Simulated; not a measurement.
# Be2Ga: a trial structure relaxed

The task: take a trial cell of Be2Ga to zero force and stress.

Computed with an electronic-structure code (DFT PBE, scalar-relativistic, plane waves, PAW, unless a step's input says otherwise).

### Step 1. The system as given

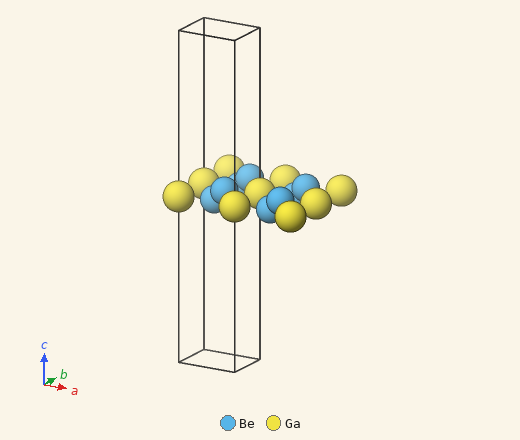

The starting structure, seen slightly off an axis (beryllium blue, gallium yellow). 2×2×1 cells are drawn. Atoms on the faces are drawn again on the opposite ones.

As a file:

```cif
data_structure
_symmetry_space_group_name_H-M 'P 1'
_symmetry_Int_Tables_number 1
_cell_length_a 3.7142
_cell_length_b 3.7142
_cell_length_c 15.0000
_cell_angle_alpha 90.000
_cell_angle_beta 90.000
_cell_angle_gamma 120.000
_cell_volume 179.20
loop_
_atom_site_label
_atom_site_type_symbol
_atom_site_fract_x
_atom_site_fract_y
_atom_site_fract_z
_atom_site_occupancy
Be1 Be 0.33333 0.66667 0.47586 1
Be2 Be 0.66667 0.33333 0.52414 1
Ga1 Ga 0.00000 0.00000 0.50000 1
```

The cell is invented: species swapped into a sheet modelled on a layer of SiNi2, with Be on the Ni sites and Ga on the Si sites. The dimensions are guesses.

Only a and b are periodic; c spans vacuum, so the box's volume, pressure and space group aren't properties of the sheet.

### Step 2. A first look at the guess

input.yaml reads:

```yaml
crystal:
  lattice:
    - [3.71416248, 0.0, 0.0]
    - [-1.85708077, 3.21655939, 0.0]
    - [0.0, 0.0, 15.0]
  atoms:
    - { symbol: Be, position: [0.33333333, 0.66666667, 0.47585526] }
    - { symbol: Be, position: [0.66666667, 0.33333333, 0.52414474] }
    - { symbol: Ga, position: [0.0, 0.0, 0.5] }
  periodic: [true, true, false]
basis:
  ecutwfc: 420
kpoints:
  mp_grid: { grid: [6, 6, 1] }
hamiltonian:
  xc: pbe
scf:
  occupations: { method: gaussian, width: 0.1 }
  lower_state_search: "off"
output:
  forces: true
  stress: true
  eigenvalues: true
```

Launch:

```bash
$ dft run input.yaml --threads 1 --pin off --max-ram 2048MiB --backend cpu --events-out ev --progress --plain --runs-dir out
```

Standard output (excerpt; [...] marks lines left out):

```text
[...]
SCF converged after 9 iterations
Free energy (F): -3966.444233 eV
[...]
E sigma→0 (E₀):  -3966.434144 eV
Entropy (-TS):   -0.020178 eV (-6.726 meV/atom)
Fermi energy:    -4.166300 eV
[...]
--- Forces (eV/Å), atoms counted from 1 ---
  atom   1  Be     0.00000000    -0.00000000     1.09110137
  atom   2  Be    -0.00000000     0.00000000    -1.09110137
  atom   3  Ga    -0.00000000    -0.00000000     0.00000000
[...]
--- 2D stress c σ (N/m, compression-positive) ---
        5.254489      -0.000000       0.000000
       -0.000000       5.254489       0.000000
        0.000000       0.000000       0.000000
  P = ½ c Tr σ = 5.2545 N/m
--- Band table (eV; the first three rows and the last of 7) ---
  k-point 0: bands = ["-18.7920", "-18.7654", "-18.7654", "-18.6561", "-18.6561", "-13.3807", "-6.8239", "-2.2962", "-2.2962", "-1.9541 (-1.9541°)", "-1.9541 (-1.9541°)", "-1.6371", "-0.2572"]
[...]
  ° read free of the cell's end (the report's vacuum.weakly_bound_levels)
```

Wall time 3.4 s (1 thread of Arm Neoverse V1, shared host); peak memory 0.42 GiB.

From the probe: largest force 1.09 eV/Å, gap on this mesh none (metal). A cheap, loose relaxation comes first.

### Step 3. Rough relaxation on the coarse mesh

input.yaml, as its differences from that of step 2:

```diff
@@ -23 +23,6 @@
   eigenvalues: true
+relax:
+  adjacent_minimum: "off"
+  f_tol: 0.04
+  max_steps: 70
+  cell: { stress_2d_tol: 0.16 }
```

Launch:

```bash
$ dft run input.yaml --threads 1 --pin off --max-ram 2048MiB --backend cpu --events-out ev --progress --plain --runs-dir out
```

Standard output:

```text
Warning: crystal.periodic: the lattice vector that does not repeat stood 0.000° off the slab's normal, 15.000 Å along it as the deck builds it. The run solves the slab on a vector along the normal, 25.249 Å long, with every atom where it was (on the deck's vector they left 14.28 Å outside them, and the widest stretch free of ions among them is 0.36 Å). A fractional position that the run reports is one of the run's cell, which starts as this one, and not of the deck's: it goes into a deck with that cell's vectors. The slab on that cell runs as it stands in a deck that lists each atom with its symbol and moment, types crystal.periodic and leaves out crystal.checkpoint, crystal.saddle_side, crystal.structure_sha256, crystal.space_group, crystal.setting, crystal.reduce_to_primitive, crystal.supercell, crystal.defects and each atom's wyckoff. Where those keys changed the vectors of the plane, lay the indices of each lattice_plane and lattice_line anew on these rows. Along the normal they count this vector already. An outside_sphere can name other atoms there (type this run's as sites). In the order of the run's atom list the slab is: crystal.lattice: [[3.71416248, 0.0, 0.0], [-1.85708077, 3.21655939, 0.0], [0.0, -0.0, 25.248684400000002]]; position: [0.33333333, 0.66666667, 0.282701022632292]; position: [0.66666667, 0.33333333, 0.311389337180673]; position: [0.0, 0.0, 0.29704517990648255];
Warning: the atoms were moved onto the symmetric positions of the space group found under crystal.symmetry.tolerance 1.0e-5 (fractional; no operation is sought that the atoms, as they stand in a round, miss by more than twice it, and no atom is moved by as much as it), and the run uses the moved positions. Before a round's move an operation carried an atom to 3.71e-8 Å from where it should land, the largest such distance. Atom 0 (counting from 0) moved farthest, by 2.14e-8 Å; the longest move in fractions of the cell, of whichever atom, is 4.7e-4 of the tolerance, in 1 round. To run the atoms as typed, lower crystal.symmetry.tolerance until the operations that they miss are no longer found, or set crystal.symmetry.detect: false (a key that needs symmetry detection or time reversal refuses this as the deck is read). The cell that the run holds for the slab and the positions used, fractions of it, in the order of the run's atom list, to be typed as slab_cell_height_set says: crystal.lattice: [[3.7141626696809333, -2.713546266008209e-7, 0.0], [-1.8570810998404668, 3.2165593614088324, 0.0], [0.0, 0.0, 25.248684400000002]]; position: [0.3333333333333333, 0.6666666666666666, 0.282701022632292]; position: [0.6666666666666666, 0.3333333333333333, 0.311389337180673]; position: [0.0, 0.0, 0.29704517990648255]; The lattice was moved too: crystal.lattice misses the space group found at crystal.symmetry.tolerance 1.0e-5 in a digit that the deck types, which is why this is a warning: making the lattice exact moves one of its numbers by a whole unit of that number's last typed decimal, or more. The operation that it misses by the most changes a squared length by the fraction 3.23e-7. The run uses the lattice that is a stretch of the typed one, with no rotation, onto the one that keeps every operation to a double's rounding (on a very oblique basis the stretch itself rounds by more); the deck's lattice vector that moved farthest moved by 3.31e-7 Å. To run the lattice as typed, set crystal.symmetry.tolerance under 3.07e-8, the least fraction by which an operation that the lattice misses changes a squared length (the same key also sets how far an atom may lie from its image, so lowering it can lose operations that the atoms keep only within it), or set crystal.symmetry.detect: false, as for the atoms. crystal.lattice made exact, in Å and degrees: [[3.7141626696809333, -2.713546266008209e-7, 0.0], [-1.8570810998404668, 3.2165593614088324, 0.0], [0.0, 0.0, 25.248684400000002]]. It is of the cell that the run set for the slab: pasted over the deck's crystal.lattice together with the atoms' positions on it (this notice's atoms.positions_frac where the atoms moved, else slab_cell_height_set's deck.positions_frac) it runs the same cell (given as lengths and angles, that cell in the form's own orientation, a rigid turn of the misfit's size from the one run here, for which a checkpoint.post_process_only pass over this run's state can be refused: where this run relaxes nothing, give such a pass this deck's own crystal.lattice, as typed; behind a relaxation, as crystal.lattice, the state's own cell, identity.cell in its checkpoint.json), and a matrix so pasted ends this notice, except on a very skew basis of the lattice, where the rounding of the pasted numbers themselves can read as a misfit: the cell is then moved again, and that move is told again. The lattice as run is in this notice's lattice.as_run_ang field (Run.prep()["deck_notices"] in Python, the deck_notice line of an events file, deck_notices of dft run --dry-run=json, or deck_notices in record.json in the deck's checkpoint.write directory).
Warning: RAYON_NUM_THREADS=1 ignored (pool sized by the plan → 1); use --threads N
crystal.periodic: the lattice vector that does not repeat stood 0.000° off the slab's normal, 15.000 Å along it as the deck builds it. The run solves the slab on a vector along the normal, 25.249 Å long, with every atom where it was (on the deck's vector they left 14.28 Å outside them, and the widest stretch free of ions among them is 0.36 Å). A fractional position that the run reports is one of the run's cell, which starts as this one, and not of the deck's: it goes into a deck with that cell's vectors. The slab on that cell runs as it stands in a deck that lists each atom with its symbol and moment, types crystal.periodic and leaves out crystal.checkpoint, crystal.saddle_side, crystal.structure_sha256, crystal.space_group, crystal.setting, crystal.reduce_to_primitive, crystal.supercell, crystal.defects and each atom's wyckoff. Where those keys changed the vectors of the plane, lay the indices of each lattice_plane and lattice_line anew on these rows. Along the normal they count this vector already. An outside_sphere can name other atoms there (type this run's as sites). In the order of the run's atom list the slab is: crystal.lattice: [[3.71416248, 0.0, 0.0], [-1.85708077, 3.21655939, 0.0], [0.0, -0.0, 25.248684400000002]]; position: [0.33333333, 0.66666667, 0.282701022632292]; position: [0.66666667, 0.33333333, 0.311389337180673]; position: [0.0, 0.0, 0.29704517990648255];
Engine: dft, aarch64-unknown-linux-gnu
Pseudopotentials: kind: paw
Pseudopotential: Be, paw, valence charge 2, recommended cutoff 420 eV (normal), Be.paw
Pseudopotential: Ga, paw, valence charge 13, recommended cutoff 420 eV (normal), Ga.paw
Functional definition: PBE
  parameter kappa = 0.804
  parameter beta = 0.06672455060314922
  exchange = pbe_x(kappa = kappa, mu = beta*pi^2/3)
  correlation = pbe_c(beta = beta)
Crystal: 3 atoms, lattice volume = 301.642 Å³
Basis set: ecut = 420 eV, 5941 PW (Γ), exchange–correlation on 50×50×360 points (8 copies of the dense FFT grid, shifted against one another)
Bands: 13, of which v1, the nominal top of the filled ones, is band 9 counted from 1 (8 counted from 0)
Symmetry: 12 space group operations
Space group: P-3m1 (ITA 164), of the structure as read, at distance tolerance 6.7e-5 Å
k-points: 7 of 36
Non-local potential: Be, projectors of the file, l = 0: 2, l = 1: 2, l = 2: 1
Non-local potential: Ga, projectors of the file, l = 0: 2, l = 1: 2, l = 2: 3, l = 3: 1
PAW form: soft (Blöchl's): semilocal exchange-correlation on the pseudo side does not see the compensation charge
PAW one-centre angular grid: Be, 110 points (default); XC on 64 Gauss nodes
PAW one-centre angular grid: Ga, 590 points (default); XC on 64 Gauss nodes
Initial density: superposition of atomic densities (neutral atoms: chi_scale 0, normalization atom), corrected by the library's trained network
Initial wavefunctions: pseudopotential atomic-orbital guess
Functional: x = pbe(κ = 0.804, μ = 0.2195149727645171), c = pbe(β = 0.06672455060314922)
SCF iter   1: F=—  HF=-3966.461115 eV  |F-HF|=—  |Δ(HF+E_count)|=         —  Δρ=2.89e-3  dr2=6.76e-2  ethr=1.77e-3  ⟨swp⟩=13.7  Hψ=992  notcnv=0
preconditioner: auto → LDOS  [insulator: Δε(μ)=0.276 eV  Ē_g=14.150 eV  σ=0.100 eV  W_gap=0.91  n_scr=12 (ndim 8)  ℏωp=8.8 eV  f_vac=0.802  D(μ)=1.56/eV (n_scr^D=6)  ε∞_Penn≈1.4  β→1.0]
SCF iter   2: F=—  HF=-3966.451037 eV  |F-HF|=—  |Δ(HF+E_count)|=   1.01e-2  Δρ=2.89e-3  dr2=4.89e-2  ethr=3.98e-4  ⟨swp⟩=2.7  Hψ=212  notcnv=0  defer=3
SCF iter   3: F=—  HF=-3966.444828 eV  |F-HF|=—  |Δ(HF+E_count)|=   6.21e-3  Δρ=5.81e-4  dr2=3.89e-3  ethr=2.87e-4  ⟨swp⟩=2.1  Hψ=140  notcnv=0  defer=3
SCF iter   4: F=—  HF=-3966.444170 eV  |F-HF|=—  |Δ(HF+E_count)|=   6.59e-4  Δρ=1.73e-4  dr2=1.27e-4  ethr=2.29e-5  ⟨swp⟩=2.4  Hψ=140  notcnv=0  defer=3
SCF iter   5: F=—  HF=-3966.444226 eV  |F-HF|=—  |Δ(HF+E_count)|=   5.66e-5  Δρ=1.70e-4  dr2=7.80e-5  ethr=7.46e-7  ⟨swp⟩=2.7  Hψ=175  notcnv=0  defer=3
SCF iter   6: F=—  HF=-3966.444229 eV  |F-HF|=—  |Δ(HF+E_count)|=   2.53e-6  Δρ=4.72e-5  dr2=9.82e-6  ethr=4.59e-7  ⟨swp⟩=2.4  Hψ=151  notcnv=0  defer=3
SCF iter   7: F=—  HF=-3966.444233 eV  |F-HF|=—  |Δ(HF+E_count)|=   4.24e-6  Δρ=2.24e-5  dr2=2.97e-6  ethr=5.78e-8  ⟨swp⟩=2.7  Hψ=166  notcnv=0  defer=3
SCF iter   8: F=—  HF=-3966.444233 eV  |F-HF|=—  |Δ(HF+E_count)|=   5.54e-9  Δρ=7.71e-6  dr2=4.29e-7  ethr=1.74e-8  ⟨swp⟩=2.7  Hψ=180  notcnv=0  defer=3
iter 9 did not close the SCF: its close was put off until two iterations running show no level that it waits for move by more than its bar (scf_convergence_deferred on its scf_iter line)
SCF iter   9: F=-3966.444233 eV  HF=-3966.444233 eV  |F-HF|=9.12e-9  |Δ(HF+E_count)|=   7.56e-9  Δρ=1.10e-6  dr2=1.05e-8  ethr=5.88e-10  ⟨swp⟩=13.4  Hψ=609  notcnv=0
iter 10 did not close the SCF: its close was put off until two iterations running show no level that it waits for move by more than its bar (scf_convergence_deferred on its scf_iter line)
SCF iter  10: F=-3966.444233 eV  HF=-3966.444233 eV  |F-HF|=1.67e-10  |Δ(HF+E_count)|=   1.48e-8  Δρ=1.62e-7  dr2=1.48e-10  ethr=6.16e-11  ⟨swp⟩=4.4  Hψ=373  notcnv=0
SCF iter  11: F=-3966.444233 eV  HF=-3966.444233 eV  |F-HF|=3.55e-11  |Δ(HF+E_count)|=  1.83e-10  Δρ=1.98e-8  dr2=1.34e-12  ethr=1.00e-12  ⟨swp⟩=1.9  Hψ=296  notcnv=0
SCF 1 converged in 11 iterations: F = -3966.444233 eV  dr2 = 1.34e-12
relax step   1: F+E_penalty+E_count = -3966.44423313 eV  Δ(F+E_penalty+E_count) = +0.000e0 eV  max|allowed force component| = 1.091e0 eV/Å  Δτ_max = 0.0000 Å  P = +5.254 N/m  Ω = 301.642 Å³  fix = [c, alpha, beta]  reactions: c +0.000 N/m  (11 SCF iters, dr2 threshold 1.00e-7 eV, accepted)
[... 16 lines left out ...]
relax step   2: F+E_penalty+E_count = -3966.94892283 eV  Δ(F+E_penalty+E_count) = -5.047e-1 eV  max|allowed force component| = 5.580e-1 eV/Å  Δτ_max = 0.1956 Å  P = +2.401 N/m  Ω = 318.550 Å³  energy of the carried Pulay correction = -4.481e-4 eV  fix = [c, alpha, beta]  reactions: c +0.000 N/m  (8 SCF iters, dr2 threshold 3.00e-7 eV, accepted)
[... 16 lines left out ...]
relax step   3: F+E_penalty+E_count = -3967.07911122 eV  Δ(F+E_penalty+E_count) = -1.302e-1 eV  max|allowed force component| = 9.824e-2 eV/Å  Δτ_max = 0.1949 Å  P = -0.285 N/m  Ω = 333.998 Å³  energy of the carried Pulay correction = -8.367e-4 eV  fix = [c, alpha, beta]  reactions: c -0.000 N/m  (9 SCF iters, dr2 threshold 3.00e-7 eV, accepted)
[... 10 lines left out ...]
relax step   4: F+E_penalty+E_count = -3967.08252789 eV  Δ(F+E_penalty+E_count) = -3.417e-3 eV  max|allowed force component| = 3.761e-3 eV/Å  Δτ_max = 0.0294 Å  P = -0.010 N/m  Ω = 332.346 Å³  energy of the carried Pulay correction = -7.960e-4 eV  fix = [c, alpha, beta]  reactions: c -0.000 N/m  (5 SCF iters, dr2 threshold 3.00e-7 eV, accepted)
[... 13 lines left out ...]
relax step   5: F+E_penalty+E_count = -3967.08357888 eV  Δ(F+E_penalty+E_count) = -1.051e-3 eV  max|allowed force component| = 3.699e-3 eV/Å  Δτ_max = 0.0000 Å  P = +0.000 N/m  Ω = 332.346 Å³  fix = [c, alpha, beta]  reactions: c +0.000 N/m  stress off target by 4.73e-4 N/m on what of the cell is left free  SCF on the basis re-selected at this cell (its energy is not comparable with the rows above)  (8 SCF iters)
basis re-selected at this cell: Δ(F+E_penalty+E_count) = -1.051e-3 eV, ΔP = +0.010 N/m vs the last step (what re-selecting the basis moved, of the pressure what is left beyond the Pulay correction that the steps carried, after the strain that the cell walked since its last selection, with what the two solves' SCF thresholds leave and, on support functions, any second-order correction that the steps lacked; it is no measure of the basis error at this ecutwfc). The dense FFT grid was sized anew with the basis: this SCF ran on 27×27×180 points, the steps before it on 25×25×180, so part of this shift can come from that change (see relax.cell in the input reference). This SCF's stress stands 4.73e-4 N/m from its target on what of the cell is left free (relax.cell.stress_2d_tol is 1.60e-1 N/m) and its largest allowed force component is 3.70e-3 eV/Å (relax.f_tol is 4.00e-2 eV/Å): within both
SCF converged after 8 iterations
Free energy (F): -3967.083579 eV
Harris-Foulkes:  -3967.083579 eV  (|F-HF|=1.04e-10)
Internal energy: -3967.076352 eV  (E = F + TS)
E sigma→0 (E₀):  -3967.079965 eV
Entropy (-TS):   -0.007227 eV (-2.409 meV/atom)
Fermi energy:    -4.108146 eV
--- Per-component energies (eV) ---
  E_band       = -248.751510
  E_kinetic    = 153.757750
  E_local      = -13498.622304  (includes V_loc(G=0)·N_el)
  E_nonlocal   = 430.466563
  E_hartree    = 6584.980536
  E_xc         = -106.857460
  E_vxc        = -97.093430  (∫ρ·V_xc dr)
  E_paw        = -2103.950052  (= ΣΔE_a)
  E_vpaw       = -407.220774  (= ΣTr[D̂ρ^β])
  E_aug_tail   = -0.000106  (compensation charges beyond the density's cutoff)
  E_ewald      = 4573.148721
  E_smearing   = -0.007227  (= −TS)
  E_closure    = -0.000000  (closes the sum)
  Σ components = -3967.083579   (vs F -3967.083579, Δ=0.00e0)
--- Forces (eV/Å), atoms counted from 1 ---
  atom   1  Be    -0.00000000    -0.00000000     0.00369891
  atom   2  Be     0.00000000     0.00000000    -0.00369891
  atom   3  Ga    -0.00000000    -0.00000000     0.00000000
  max |Σ_I F_I| component: 3.70e-17 eV/Å
--- 2D stress c σ (N/m, compression-positive) ---
        0.000473       0.000000       0.000000
        0.000000       0.000473      -0.000000
        0.000000      -0.000000       0.000000
  P = ½ c Tr σ = 0.0005 N/m
--- Band table (eV; the first three rows and the last of 7) ---
  k-point 0: bands = ["-19.1066", "-19.0403", "-19.0403", "-18.9961", "-18.9961", "-13.2255", "-6.6169", "-3.0487", "-3.0487", "-2.9170", "-2.9170", "-1.0618", "-0.2351"]
  k-point 1: bands = ["-19.1000", "-19.0336", "-19.0237", "-19.0017", "-18.9972", "-12.9499", "-6.2374", "-5.6379", "-4.9155", "-1.6990", "-0.6753 (-0.6755°)", "-0.3770", "0.1313"]
  k-point 2: bands = ["-19.0907", "-19.0167", "-19.0127", "-18.9993", "-18.9902", "-12.1524", "-8.1345", "-6.1132", "-5.1132", "-1.6426", "-0.7481", "0.3695", "1.2293"]
  k-point 6: bands = ["-19.0747", "-19.0109", "-19.0109", "-18.9888", "-18.9888", "-10.9424", "-8.7837", "-8.7837", "-2.4407", "-2.0532", "-2.0532", "1.5239", "2.5254"]
  ° read free of the cell's end (the report's vacuum.weakly_bound_levels)
--- Relaxed structure (4 steps of the walk, 4 accepted, 1 SCFs on fresh bases) ---
  F+E_penalty+E_count = -3967.08357888 eV   max|allowed force component| = 3.699e-3 eV/Å   (the final SCF, on the basis selected at the relaxed cell)
  cell:  # Å, volume = 332.3460 Å³
    - [3.898616411883443, -2.8483071281965534e-7, -1.5131211968324384e-99]
    - [-1.9493079592710885, 3.3763009947173543, 1.3326105112081722e-99]
    - [-1.0286118764435893e-98, 4.521758762474426e-99, 25.248684400000002]
  atoms:
    - { symbol: Be, position: [0.3333333333333333, 0.6666666666666665, 0.29700271112647436] }
    - { symbol: Be, position: [0.6666666666666667, 0.3333333333333333, 0.29708764868649057] }
    - { symbol: Ga, position: [-1.9397024948167025e-33, -2.4948274956826255e-35, 0.2970451799064825] }
```

Run time: 18 s. Hardware: 1 thread of Arm Neoverse V1, shared host; peak memory 0.46 GiB.

Relaxation path:

```csv
step,energy from step 1 (eV/cell),largest force component (eV/Å),area (Å²)
1,0.0000,1.0912,11.947
2,-0.5047,0.5580,12.617
3,-0.6349,0.0982,13.228
4,-0.6383,0.0038,13.163
5,-0.6393,0.0037,13.163
```

Step 1 is the start. The plane-wave basis is chosen anew at step 5, where the geometry repeats and the energy can jump. The program itself set the box along c to 25.2 Å, to cut off the images.

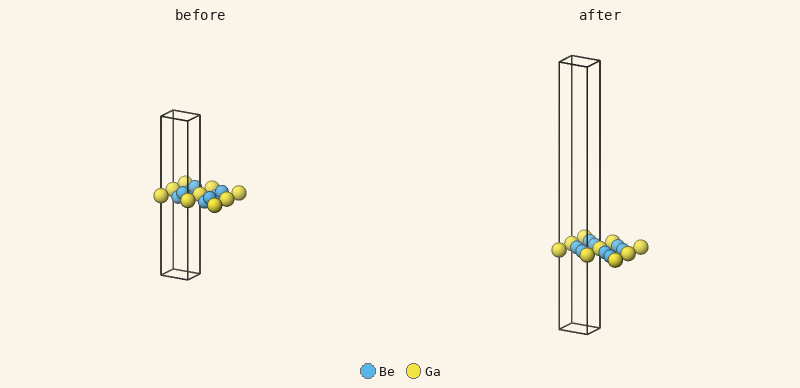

The sheet before (left) and after (right) the relaxation, at one scale.

```csv
,before,after
a (Å),3.714,3.899
b (Å),3.714,3.899
γ (°),120.0,120.0
area (Å²/atom),3.98,4.39
thickness between outermost nuclei (Å),0.72,0.00
shortest distance (Å),2.175,2.251
layer group,p-3m1 (No. 72),p6/mmm (No. 80)
```

(Part 1 of 2 ends here.)
